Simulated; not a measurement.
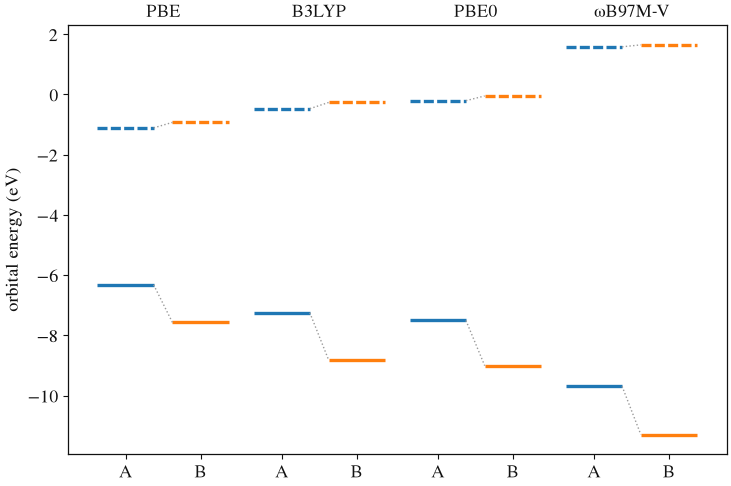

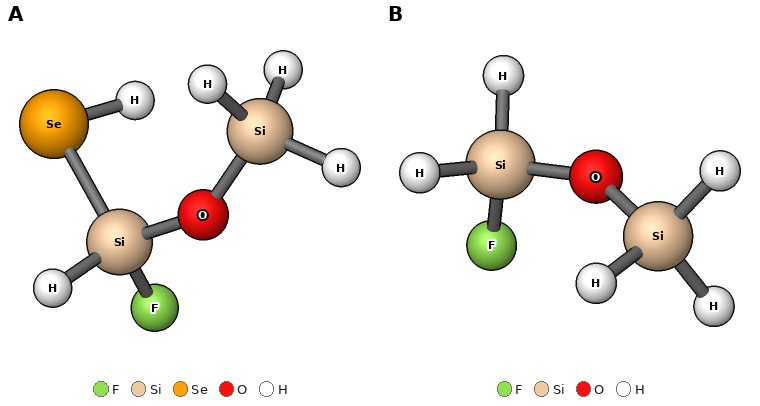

One change: A, Si₂H₅SeOF (SMILES F[Si@H]([SeH])O[SiH3]), becomes B, Si₂H₅OF (SMILES F[SiH2]O[SiH3]). SeH on Si is replaced by H. HOMO (solid) and LUMO (dashed) computed in def2-TZVPP at PBE0-D4/def2-TZVP geometries, both minima by their frequencies, gas phase. Empty levels above zero depend strongly on the basis.

**What does the change do to HOMO and LUMO?**

PBE: the HOMO falls by 1.25 eV, the LUMO rises by 0.18 eV, and the separation goes from 5.21 to 6.64 eV. B3LYP: the HOMO falls by 1.56 eV, the LUMO rises by 0.21 eV, and the separation goes from 6.78 to 8.55 eV. PBE0: the HOMO falls by 1.50 eV, the LUMO rises by 0.16 eV, and the separation goes from 7.30 to 8.96 eV. ωB97M-V: the HOMO falls by 1.60 eV, the LUMO rises by 0.07 eV, and the separation goes from 11.27 to 12.94 eV.

**Do the functionals agree on the effect?**

They agree on the direction for both levels; the HOMO shift lies between −1.60 and −1.25 eV and the LUMO shift between 0.07 and 0.21 eV, while the separations themselves differ by up to 6.3 eV between functionals.

Known limits of this run: one conformer of each flexible molecule.
